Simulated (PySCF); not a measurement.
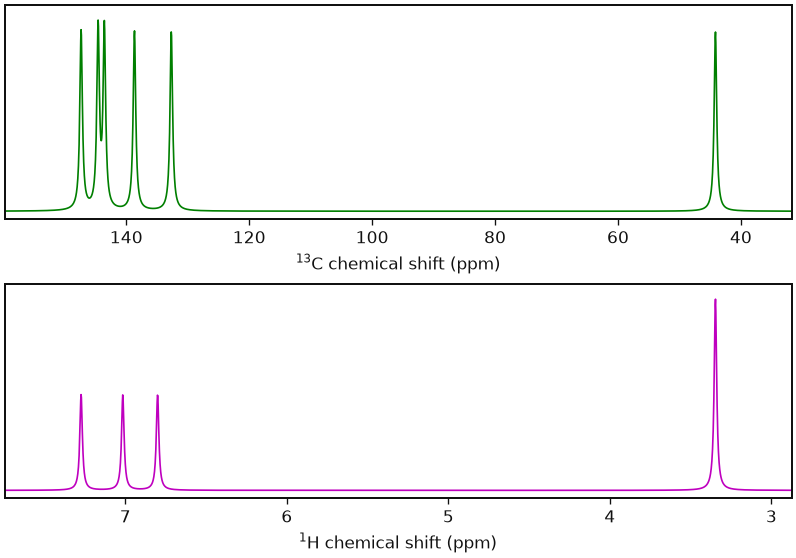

GIAO shifts, PBE0/pcSseg-1 in PySCF, at a GFN2-xTB geometry (no frequency check), against TMS for ¹³C and TMS for ¹H computed at the same level. Gas phase, fully decoupled, line heights follow the number of nuclei, widths are arbitrary (no quadrupolar broadening); values of one conformer, averaged over methyl-type rotors and exact or near symmetry.

Question: Which structure fits the spectrum?
A. C₃H₄ClF, SMILES C/C(Cl)=C\F
B. C₆H₅F₃, SMILES FC(F)(F)C1=CC=CC1
C. C₄H₃S₃⁻, SMILES [S-]c1sccc1S
D. C₅H₂ClFO₂, SMILES O=c1c(F)cocc1Cl

Answer: B. Its ¹³C signals: 147.4 (1 C), 144.6 (1 C), 143.6 (1 C), 138.7 (1 C), 132.7 (1 C), 44.1 (1 C) ppm. Its ¹H signals: 7.27 (1 H), 7.02 (1 H), 6.80 (1 H), 3.35 (2 H) ppm.

Note: the tight-binding geometry is rougher than a DFT one and adds to the error.

Time and hardware: 4 timed runs behind this (PBE0/pcSseg-1 NMR shielding; inputs of 9 to 14 atoms) took 5.7 to 29 s of wall time each, on one thread of various AMD EPYC, Arm Neoverse and Intel Xeon processors. The hosts were shared, so the times are rough.
